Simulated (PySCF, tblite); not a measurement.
**C4H7BGeO3: geometry, infrared bands and NMR shifts**

Wanted: the infrared bands and NMR shifts of C4H7BGeO3 (`C#C[CH2][Ge@H]([CH]=O)[B](O)O`), by calculation.

The runs use tblite 0.8.0 and PySCF 2.14.0, with density-fitted response routines of our own; the level of theory stands in each step. All values are computed, except where a source is named. Atoms are numbered from 0 throughout.

## (1) The molecule as given

16 atoms, charge 0, multiplicity 1; geometry from: force field or distance geometry start.

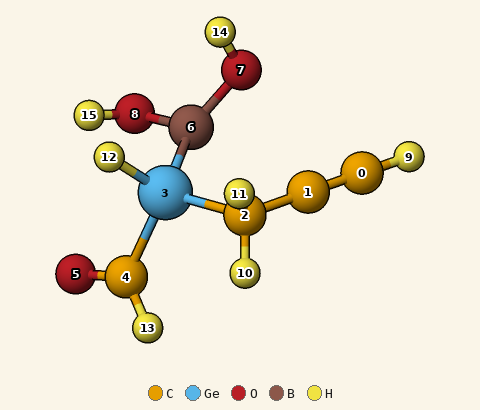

The starting geometry (carbon amber, germanium blue, oxygen red, boron brown, hydrogen yellow), atoms numbered; sticks join atoms by distance.

## (2) Optimising the geometry with GFN2-xTB

The job: settings as JSON, then the geometry in Å.

```
{"job": {"kind": "relax", "xc": "GFN2-xTB", "basis": "xTB"}, "charge": 0, "multiplicity": 1}
C      2.678900    -1.166100     0.902900
C      2.082400    -0.388900     0.169700
C      1.387700     0.532900    -0.697600
Ge    -0.499700     0.543000    -0.233000
C     -0.975300     2.204200     0.639000
O     -2.126900     2.406700     1.021300
B     -0.995600    -0.984500     1.000500
O     -0.403500    -2.321400     0.872800
O     -2.387100    -0.962000     1.491800
H      3.197800    -1.842000     1.552200
H      1.752600     1.578900    -0.512400
H      1.562100     0.331700    -1.775200
H     -1.310500     0.415400    -1.548500
H     -0.238100     2.992300     0.778800
H     -0.774600    -2.778500     0.083600
H     -2.957700    -0.552700     0.777600
```

Launch:

```bash
$ OMP_NUM_THREADS=1 python probes_run.py task.json out
```

The driver reads the jobs from task.json and runs them one after another.

Standard output:

```text
step      E/eV     max force
  0    -745.02504    3.864
  1    -745.34067    6.362
  2    -745.58385    4.147
  3    -745.72341    2.620
  4    -745.82505    0.917
  5    -745.91760    1.054
  6    -746.05292    1.704
  7    -746.15495    1.111
  8    -746.24862    0.859
  9    -746.36136    0.881
 10    -746.46919    1.321
 11    -746.50747    1.587
 12    -746.57407    1.023
 13    -746.61783    0.624
 14    -746.67676    0.676
 15    -746.72191    1.059
 16    -746.77200    1.228
 17    -746.81919    1.196
 18    -746.87562    0.514
 19    -746.88677    0.376
 20    -746.89886    0.356
 21    -746.90657    0.364
 22    -746.91538    0.208
 23    -746.91992    0.193
 24    -746.92524    0.230
 25    -746.93099    0.303
 26    -746.93754    0.228
 27    -746.94261    0.157
 28    -746.94624    0.153
 29    -746.94892    0.126
 30    -746.95107    0.118
 31    -746.95297    0.114
 32    -746.95479    0.126
 33    -746.95661    0.131
 34    -746.95854    0.109
 35    -746.96037    0.133
 36    -746.96216    0.142
 37    -746.96416    0.131
 38    -746.96629    0.125
 39    -746.96839    0.118
 40    -746.97057    0.127
 41    -746.97287    0.129
 42    -746.97511    0.158
 43    -746.97696    0.104
 44    -746.97845    0.134
 45    -746.97992    0.078
 46    -746.98176    0.111
 47    -746.98392    0.109
 48    -746.98566    0.122
 49    -746.98762    0.152
 50    -746.99009    0.124
 51    -746.99297    0.217
 52    -746.99589    0.221
 53    -746.99816    0.146
 54    -747.00037    0.131
 55    -747.00243    0.130
 56    -747.00593    0.170
 57    -747.00944    0.157
 58    -747.01346    0.167
 59    -747.01681    0.178
 60    -747.01699    0.654
 61    -747.02138    0.127
 62    -747.02289    0.107
 63    -747.02489    0.094
 64    -747.02654    0.115
 65    -747.02951    0.163
 66    -747.03204    0.147
 67    -747.03365    0.113
 68    -747.03459    0.081
 69    -747.03538    0.076
 70    -747.03634    0.094
 71    -747.03724    0.086
 72    -747.03790    0.065
 73    -747.03846    0.079
 74    -747.03905    0.064
 75    -747.03966    0.064
 76    -747.04025    0.056
 77    -747.04087    0.059
 78    -747.04161    0.082
 79    -747.04274    0.097
 80    -747.04454    0.139
 81    -747.04708    0.165
 82    -747.04996    0.182
 83    -747.05237    0.116
 84    -747.05396    0.092
 85    -747.05507    0.103
 86    -747.05603    0.087
 87    -747.05674    0.102
 88    -747.05722    0.058
 89    -747.05761    0.056
 90    -747.05819    0.071
 91    -747.05864    0.074
 92    -747.05933    0.068
 93    -747.05990    0.096
 94    -747.06042    0.104
 95    -747.06098    0.130
 96    -747.06176    0.127
 97    -747.06276    0.101
 98    -747.06401    0.136
 99    -747.06553    0.182
100    -747.06688    0.234
101    -747.06894    0.267
102    -747.07090    0.131
103    -747.07414    0.134
104    -747.07545    0.209
105    -747.07755    0.112
106    -747.07823    0.190
107    -747.07864    0.171
108    -747.07956    0.074
109    -747.08069    0.152
110    -747.08272    0.211
111    -747.08532    0.275
112    -747.08797    0.138
113    -747.08478    0.581
114    -747.08878    0.142
115    -747.08851    0.208
116    -747.08977    0.056
117    -747.09006    0.052
118    -747.09060    0.102
119    -747.09142    0.101
120    -747.09250    0.049
121    -747.09280    0.063
122    -747.09305    0.046
123    -747.09329    0.059
124    -747.09381    0.063
125    -747.09436    0.080
126    -747.09535    0.076
127    -747.09586    0.197
128    -747.09737    0.104
129    -747.09824    0.063
130    -747.09879    0.084
131    -747.09909    0.044
132    -747.09936    0.034
133    -747.09972    0.047
134    -747.09994    0.066
135    -747.10026    0.060
136    -747.10073    0.065
137    -747.10108    0.058
138    -747.10154    0.083
139    -747.10208    0.082
140    -747.10263    0.056
141    -747.10296    0.034
142    -747.10320    0.053
143    -747.10349    0.072
144    -747.10388    0.060
145    -747.10439    0.054
146    -747.10498    0.074
147    -747.10547    0.068
148    -747.10581    0.057
149    -747.10607    0.043
150    -747.10629    0.037
151    -747.10655    0.042
152    -747.10686    0.056
153    -747.10726    0.067
154    -747.10767    0.051
155    -747.10805    0.076
156    -747.10837    0.052
157    -747.10866    0.045
158    -747.10886    0.030
159    -747.10900    0.035
160    -747.10907    0.022
161    -747.10912    0.027
162    -747.10916    0.026
163    -747.10922    0.027
164    -747.10931    0.024
165    -747.10945    0.031
166    -747.10965    0.036
167    -747.10986    0.036
168    -747.11003    0.037
169    -747.11013    0.032
170    -747.11021    0.025
171    -747.11030    0.022
172    -747.11037    0.023
173    -747.11043    0.023
174    -747.11047    0.018
175    -747.11050    0.009
```

Along the way: (not every step is listed)

| step | energy from step 0 (eV) | largest force (eV/Å) |
| --- | --- | --- |
| 0 | 0.0000 | 3.8636 |
| 1 | -0.3156 | 6.3618 |
| 2 | -0.5588 | 4.1465 |
| 3 | -0.6984 | 2.6196 |
| 4 | -0.8000 | 0.9169 |
| 5 | -0.8926 | 1.0538 |
| 6 | -1.0279 | 1.7037 |
| 7 | -1.1299 | 1.1112 |
| 8 | -1.2236 | 0.8592 |
| 24 | -1.9002 | 0.2297 |
| 40 | -1.9455 | 0.1270 |
| 56 | -1.9809 | 0.1703 |
| 72 | -2.0129 | 0.0651 |
| 88 | -2.0322 | 0.0581 |
| 104 | -2.0504 | 0.2089 |
| 120 | -2.0675 | 0.0494 |
| 136 | -2.0757 | 0.0648 |
| 152 | -2.0818 | 0.0558 |
| 168 | -2.0850 | 0.0366 |
| 170 | -2.0852 | 0.0252 |
| 171 | -2.0853 | 0.0215 |
| 172 | -2.0853 | 0.0229 |
| 173 | -2.0854 | 0.0226 |
| 174 | -2.0854 | 0.0179 |
| 175 | -2.0855 | 0.0091 |

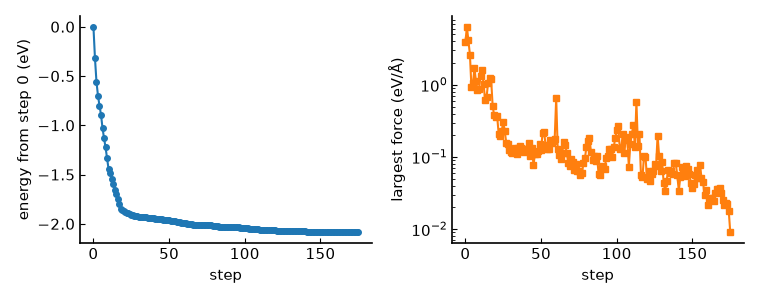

Energy and force, step by step.

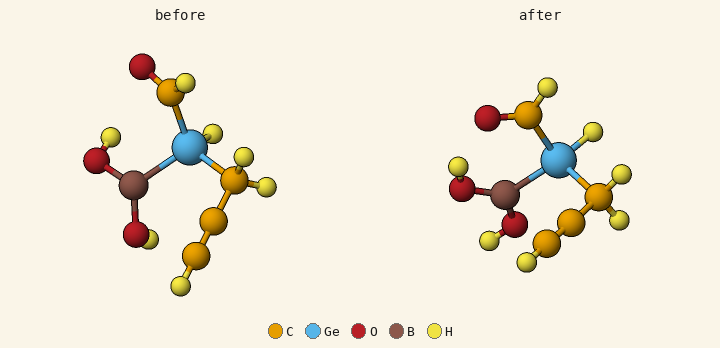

The geometry before (left) and after (right).

Distances of close pairs at the start and the end, largest changes first:

| bond | before (Å) | after (Å) | change (Å) |
| --- | --- | --- | --- |
| B6–O8 | 1.476 | 1.336 | -0.139 |
| B6–O7 | 1.468 | 1.342 | -0.125 |
| C2–Ge3 | 1.944 | 2.021 | +0.077 |
| Ge3–C4 | 1.936 | 2.009 | +0.073 |
| O8–H15 | 1.002 | 0.966 | -0.035 |
| Ge3–B6 | 2.025 | 2.058 | +0.033 |
| C2–H10 | 1.123 | 1.091 | -0.032 |
| C0–C1 | 1.224 | 1.198 | -0.026 |

The next job starts from the end point, and lists it.

## (3) Infrared spectrum with GFN2-xTB

The job: settings as JSON, then the geometry in Å.

```
{"job": {"kind": "ir", "xc": "GFN2-xTB", "basis": "xTB"}, "charge": 0, "multiplicity": 1}
C      2.571398    -0.380755     1.408294
C      2.081630    -0.037490     0.370192
C      1.437205     0.367764    -0.851099
Ge    -0.567693     0.421384    -0.602349
C     -0.842082     1.899582     0.730166
O     -1.223794     1.635697     1.849517
B     -1.400975    -1.222105     0.313556
O     -1.490875    -2.350571    -0.407814
O     -1.810714    -1.176406     1.584795
H      3.040789    -0.677102     2.298339
H      1.798540     1.351311    -1.155691
H      1.668636    -0.346413    -1.643157
H     -1.063721     0.997614    -1.924968
H     -0.639782     2.959886     0.477990
H     -1.858737    -3.110499     0.049920
H     -1.707424    -0.322951     2.025867
```

Standard output:

```text
mode    cm-1     km/mol
  1      27.9      0.33
  2      32.8      0.04
  3      62.0      0.08
  4      92.5      0.95
  5     110.9      5.38
  6     131.6      6.66
  7     149.1      0.33
  8     224.9      0.76
  9     278.6     13.29
 10     288.3      0.55
 11     339.0     16.52
 12     341.4     14.56
 13     419.8      9.13
 14     490.7     65.43
 15     510.5      9.26
 16     528.8     17.92
 17     608.2     10.94
 18     624.4     69.37
 19     639.4    177.05
 20     642.3    123.28
 21     676.4     38.26
 22     693.9    128.14
 23     719.5     80.91
 24     770.3     41.25
 25     957.2    109.18
 26     991.6    215.99
 27    1003.0     13.92
 28    1088.7      4.63
 29    1139.0     12.38
 30    1170.8    368.61
 31    1320.6    205.28
 32    1333.7    173.99
 33    1405.9      1.41
 34    1695.1    228.51
 35    1839.2    550.79
 36    2279.6     30.29
 37    2710.1    163.99
 38    2947.3     22.24
 39    2956.5     17.67
 40    3395.6      5.73
 41    3423.0    141.10
 42    3559.6      9.63
```

The strongest bands and the atoms that carry them (share of the mass-weighted mode):

| cm⁻¹ | km/mol | atoms |
| --- | --- | --- |
| 639 | 177.1 | H14 39 %, H9 28 %, H12 11 % |
| 992 | 216.0 | H15 79 % |
| 1171 | 368.6 | B6 52 %, O8 18 %, H14 15 % |
| 1321 | 205.3 | B6 60 %, O7 12 %, O8 11 %, H13 11 % |
| 1334 | 174.0 | H13 72 % |
| 1695 | 228.5 | C4 57 %, O5 42 % |
| 1839 | 550.8 | H12 99 % |
| 2710 | 164.0 | H13 94 % |

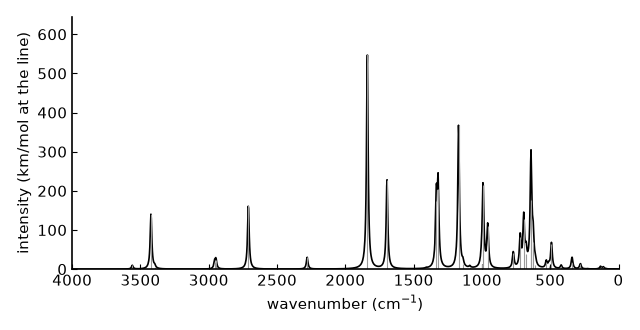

The infrared spectrum from these modes, unscaled. Lines are broadened to a width of 14 cm⁻¹ (Lorentzian).

## (4) NMR shieldings: PBE0/pcSseg-1

Settings changed since step 3:

```diff
@@ -1,2 +1,2 @@
-{"job": {"kind": "ir", "xc": "GFN2-xTB", "basis": "xTB"}, "charge": 0, "multiplicity": 1}
+{"job": {"kind": "nmr", "xc": "PBE0", "basis": "pcSseg-1"}, "charge": 0, "multiplicity": 1}
 C      2.571398    -0.380755     1.408294
```

Level: GIAO PBE0/pcSseg-1 NMR shielding, non-relativistic, gas phase.

Standard output:

```text
coarse grid: 66160 points
cycle   1  E = -2482.9253266270  dE =  6.546e-01  |g| = 1.392e+00  |ddm| = 3.920e+00
cycle   2  E = -2482.3570542243  dE =  5.683e-01  |g| = 2.185e+00  |ddm| = 2.409e+00
cycle   3  E = -2483.1637952174  dE = -8.067e-01  |g| = 4.442e-01  |ddm| = 1.827e+00
cycle   4  E = -2483.1987844472  dE = -3.499e-02  |g| = 1.344e-01  |ddm| = 3.276e-01
cycle   5  E = -2483.2015286814  dE = -2.744e-03  |g| = 4.283e-02  |ddm| = 9.971e-02
cycle   6  E = -2483.2018375151  dE = -3.088e-04  |g| = 1.886e-02  |ddm| = 3.768e-02
cycle   7  E = -2483.2019216597  dE = -8.414e-05  |g| = 5.071e-03  |ddm| = 1.589e-02
cycle   8  E = -2483.2019269399  dE = -5.280e-06  |g| = 1.188e-03  |ddm| = 4.143e-03
final grid: 140312 points
cycle   9  E = -2483.2019763921  dE =  2.360e-07  |g| = 1.782e-03  |ddm| = 3.388e-03
cycle  10  E = -2483.2019751706  dE =  1.221e-06  |g| = 3.111e-03  |ddm| = 2.974e-03
cycle  11  E = -2483.2019768902  dE = -1.720e-06  |g| = 4.467e-04  |ddm| = 2.048e-03
cycle  12  E = -2483.2019769301  dE = -3.996e-08  |g| = 5.039e-05  |ddm| = 3.170e-04
cycle  13  E = -2483.2019769307  dE = -5.321e-10  |g| = 1.816e-05  |ddm| = 5.524e-05
converged SCF energy = -2483.2019769307

GIAO shielding tensors (ppm)
atom      isotropic    diamagn.    paramagn.     s11        s22        s33       span
  0 C      111.607     258.053    -146.446     37.821     46.885    250.114    212.293
  1 C      100.462     263.040    -162.578     -3.312      9.360    295.338    298.650
  2 C      182.818     252.973     -70.155    174.285    176.168    198.002     23.718
  3 Ge    1546.680    2759.894   -1213.214   1491.083   1535.446   1613.510    122.426
  4 C      -77.533     253.502    -331.035   -236.904    -86.654     90.960    327.864
  5 O     -549.397     401.712    -951.108  -1525.911   -506.511    384.231   1910.142
  6 B       72.674     194.557    -121.883     57.289     69.837     90.895     33.606
  7 O      197.402     385.140    -187.738     85.935    246.127    260.145    174.210
  8 O      156.474     389.195    -232.721    -11.894    228.590    252.726    264.620
  9 H       30.377      34.620      -4.243     24.799     25.585     40.746     15.947
 10 H       29.497      29.286       0.211     23.662     28.111     36.718     13.057
 11 H       29.692      29.617       0.075     24.703     27.765     36.609     11.906
 12 H       27.125      30.303      -3.178     20.707     22.380     38.288     17.581
 13 H       18.788      28.643      -9.856     11.328     19.359     25.676     14.348
 14 H       27.009      28.591      -1.582     21.501     21.672     37.854     16.352
 15 H       23.469      32.969      -9.499     15.577     21.962     32.869     17.292
```

It took 45 s on 1 thread of Arm Neoverse V1, shared host; peak memory 0.95 GiB.

The references, computed at this level on geometries of the same kind, shield at (ppm): 1H TMS 31.72, 13C TMS 186.9, 17O H2O 336.1, 11B BF3·OEt2 100.1, 73Ge GeMe4 1331. Their shielding less the atom's gives the shift. The references are single molecules in the gas phase, so shifts against H2O, NH3, PH3, H3PO4 or CFCl3 are not on the usual liquid scales and can be off by tens of ppm. Atoms listed in one row are averaged.

| atoms | environment | σ (ppm) | δ (ppm) |
| --- | --- | --- | --- |
| C4 | carbonyl carbon | -77.5 | 264.5 |
| C1 | alkyne carbon | 100.5 | 86.5 |
| C0 | terminal alkyne carbon | 111.6 | 75.3 |
| C2 | propargylic sp3 CH2 bonded to Ge | 182.8 | 4.1 |
| H13 | hydrogen on a carbonyl carbon | 18.79 | 12.93 |
| H14, H15 | hydrogen on an oxygen bonded to B | 25.24 | 6.48 |
| H12 | hydrogen on a germanium bonded to 2 C, B | 27.13 | 4.59 |
| H10 | hydrogen on a propargylic sp3 CH2 bonded to Ge | 29.50 | 2.22 |
| H11 | hydrogen on a propargylic sp3 CH2 bonded to Ge | 29.69 | 2.02 |
| H9 | hydrogen on a terminal alkyne carbon | 30.38 | 1.34 |
| Ge3 | germanium bonded to 2 C, B, H | 1547 | -216 |
| O5 | carbonyl oxygen | -549.4 | 885.5 |
| O7, O8 | oxygen bonded to B, H | 176.9 | 159.1 |
| B6 | boron bonded to Ge, 2 O | 72.7 | 27.4 |

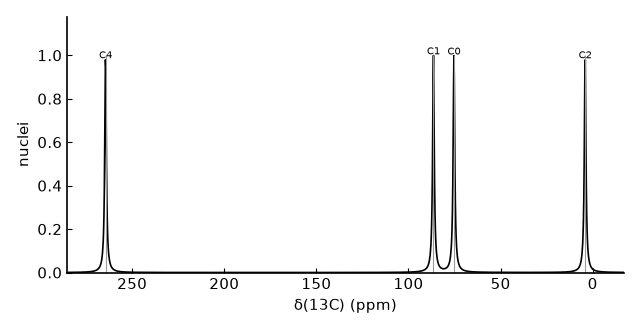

13C lines at the computed shifts, without couplings. Lines are broadened to a width of 1 ppm (Lorentzian).

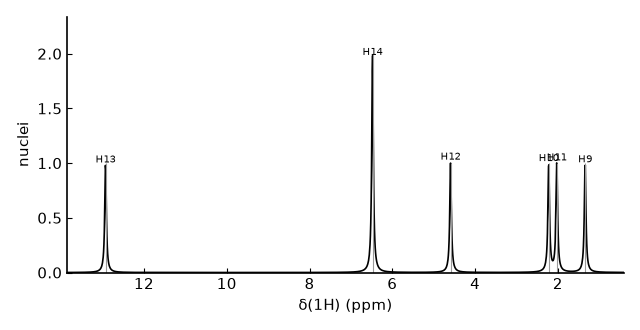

1H lines at the computed shifts, without couplings. Lines are broadened to a width of 0.05 ppm (Lorentzian).

The run also stored atomic charges by several schemes (e):

| atoms | Mulliken | IAO | Hirshfeld | ESP fit |
| --- | --- | --- | --- | --- |
| C0 | -0.36 | -0.27 | -0.13 | -0.47 |
| C1 | 0.16 | -0.03 | -0.05 | 0.00 |
| C2 | -0.40 | -0.49 | -0.13 | -0.09 |
| Ge3 | 0.19 | 0.54 | 0.29 | 0.19 |
| C4 | 0.03 | 0.05 | 0.06 | 0.28 |
| O5 | -0.38 | -0.37 | -0.19 | -0.43 |
| B6 | 0.51 | 0.32 | 0.18 | 0.57 |
| O7, O8 | -0.40 | -0.53 | -0.26 | -0.68 |

ESP fit charges:

C0 -0.47; C1 0.00; C2 -0.09; Ge3 0.19; C4 0.28; O5 -0.43; B6 0.57; O7 -0.69; O8 -0.68; H9 0.31; H10 0.07; H11 0.10; H12 -0.11; H13 0.04; H14 0.47; H15 0.45

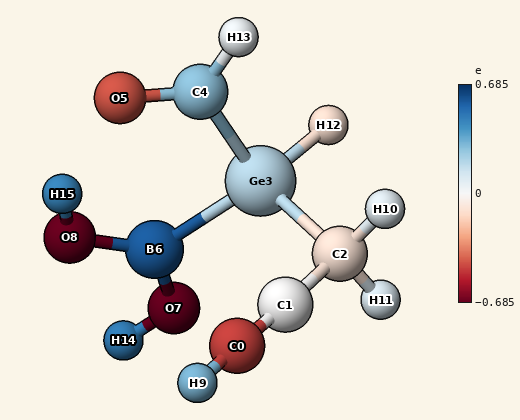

ESP fit charges, as colours on the atoms.

Mayer bond orders: C0–C1 2.54, C1–C2 1.06, C2–Ge3 0.92, Ge3–C4 0.81, C4–O5 1.88, Ge3–B6 0.87, B6–O7 1.26, B6–O8 1.27.

## (5) What came out

| quantity | value |
| --- | --- |
| strongest single infrared mode (GFN2-xTB) | 1839 cm⁻¹, 551 km/mol |
| zero-point energy (GFN2-xTB) | 63.8 kcal/mol |
| 13C shifts against TMS (PBE0/pcSseg-1) | 264.5, 86.5, 75.3, 4.1 ppm |
| 1H shifts against TMS (PBE0/pcSseg-1, means over atoms taken as alike) | 12.93, 6.48, 4.59, 2.22, 2.02, 1.34 ppm |
| 73Ge shifts against GeMe4 (PBE0/pcSseg-1) | -216 ppm |
| 17O shifts against H2O (PBE0/pcSseg-1, means over atoms taken as alike) | 885.5, 159.1 ppm |
| 11B shifts against BF3·OEt2 (PBE0/pcSseg-1) | 27.4 ppm |

**Reading.** Over 175 steps the energy fell by 2.085 eV; of the close pairs, B6–O8 changed most, 1.476 to 1.336 Å. No mode is imaginary among the 42: a minimum at this level. The strongest single mode, at 1839 cm⁻¹, moves mainly H12. GFN2-xTB is a fitted tight-binding method: band positions and strengths are rough. Its intensities can rank the bands wrongly. At PBE0/pcSseg-1: The widest tensor belongs to O5: span 1910 ppm, with a paramagnetic part of -951 ppm. Spin-orbit coupling is left out, which matters for shieldings and couplings at and beside the heavy atoms.
